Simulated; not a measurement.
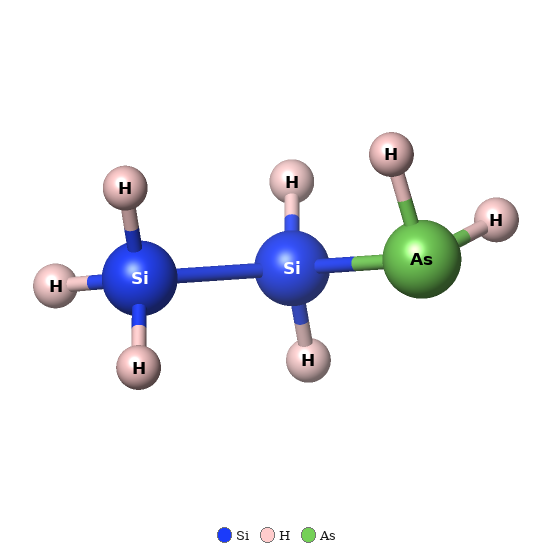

Rendered structure (ball-and-stick style). Every bond is drawn as one stick, whatever its order.

Which formula does it have?

AsH₇Si₂, 10 atoms: 1 arsenic, 7 hydrogen and 2 silicon.

How many atoms are distinct by symmetry?

10: 1 Si, 1 H, 1 H, 1 Si, 1 As, 1 H, 1 H, 1 H, 1 H, 1 H.

What is the point group of this geometry?

C1.

More results for the same structure follow; atom numbers are the same in all pictures, views and colours differ. The computed structure is the end point of a PBE0-D4/def2-TZVP optimisation.

**Dipole moment**

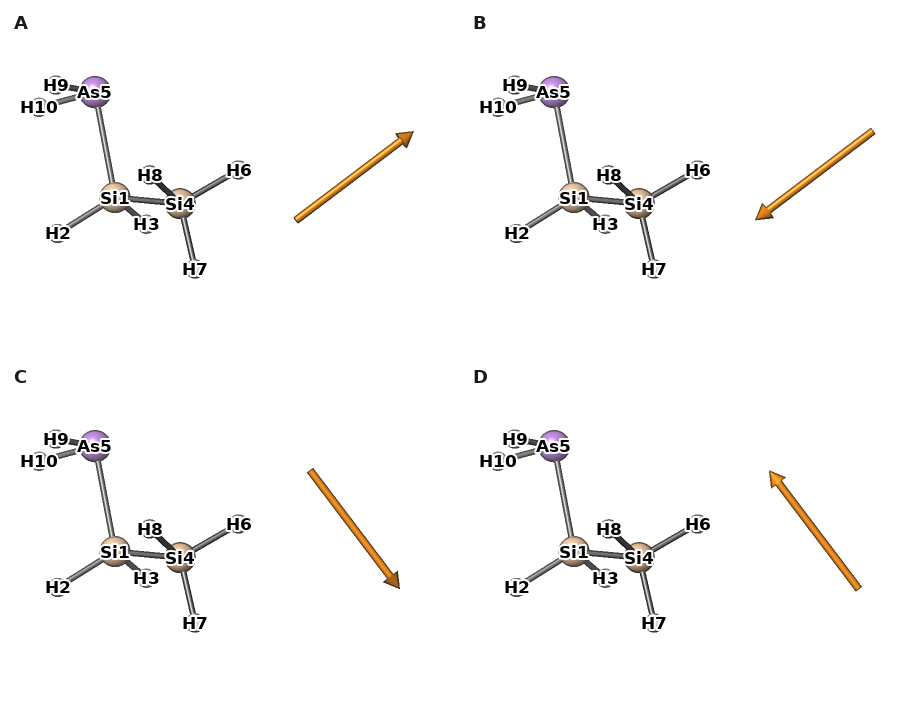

The same molecule four times, each with an arrow. Method: RKS PBE0-D4/def2-TZVP.

Which arrow points along the dipole moment, from the negative to the positive end?

B. The dipole moment is 0.41 D; it points from the side of H6 to the side of H2 (the outermost atoms at the two ends).

**Thermal motion**

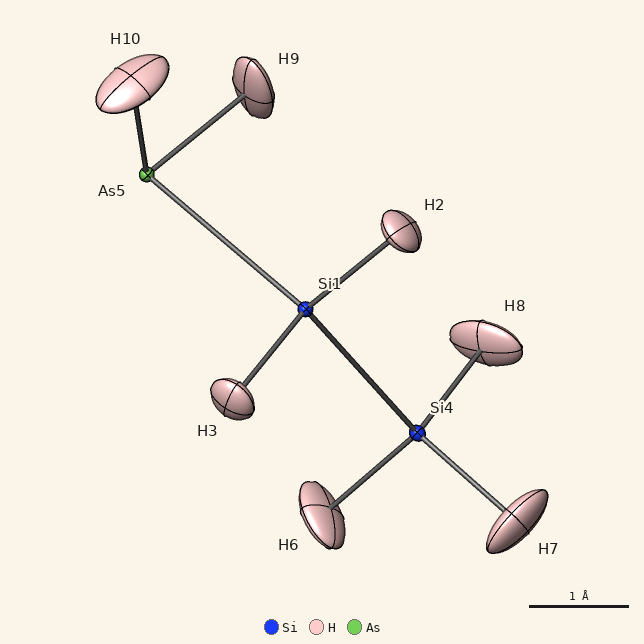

Displacement ellipsoids at the 50 % level, from the internal vibrations of the free molecule (harmonic, no overall translation or rotation; no half-axis is drawn under 0.075 Å). Vibrations computed with RKS PBE0-D4/def2-TZVP. Temperature: 0 K (zero-point motion alone).

List U_eq and the three principal root-mean-square amplitudes for each kind of atom.

```tsv
atom	U_eq (Å²)	rms amplitudes (Å)
Si1	0.0013	0.025, 0.032, 0.046
H2	0.0210	0.091, 0.160, 0.170
H3	0.0211	0.091, 0.162, 0.170
Si4	0.0013	0.015, 0.022, 0.056
As5	0.00030	0.007, 0.011, 0.027
H6	0.0380	0.087, 0.179, 0.273
H7	0.0384	0.100, 0.175, 0.273
H8	0.0381	0.087, 0.178, 0.274
H9	0.0391	0.087, 0.171, 0.284
H10	0.0393	0.088, 0.170, 0.284
```

**Charges**

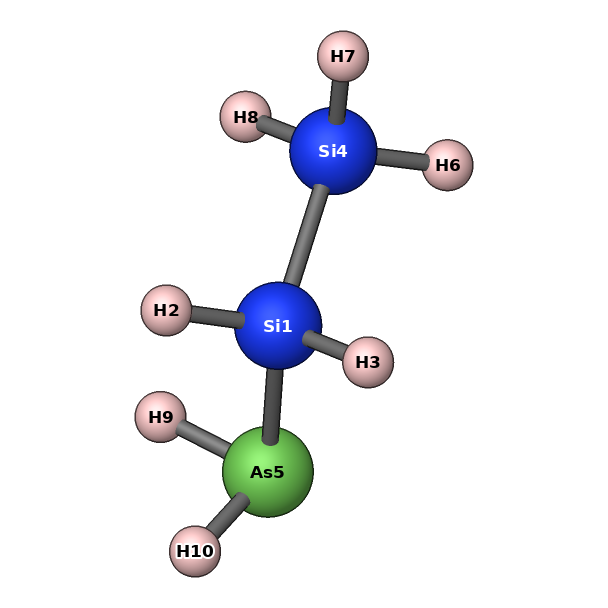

The questions are on Mulliken charges. Method: RKS PBE0-D4/def2-TZVP.

Which atom carries the highest charge (most positive or least negative)?

H10 (0.08 e).

And the lowest?

As5 (−0.19 e).

List the Mulliken charges.

```csv
atom,value (e)
Si1,0.04
H2,−0.01
H3,−0.01
Si4,0.03
As5,−0.19
H6,−0.01
H7,−0.01
H8,−0.01
H9,0.07
H10,0.08
```

Mulliken values depend strongly on the basis set and can even reverse the polarity of a bond.

Wall-clock times with 10 atoms in the input: PBE0-D4/def2-TZVP relaxation, 7 s; PBE0-D4/def2-TZVP vibrational analysis, 73 s. They ran on 8 threads of Arm Neoverse V1. Launch command: `dft run in.yaml --threads 8 --pin off --events-out ev --progress --plain --max-ram 19148MiB`. This isn't a like-for-like benchmark. The hosts were shared, so the times are rough. The program was a development build.
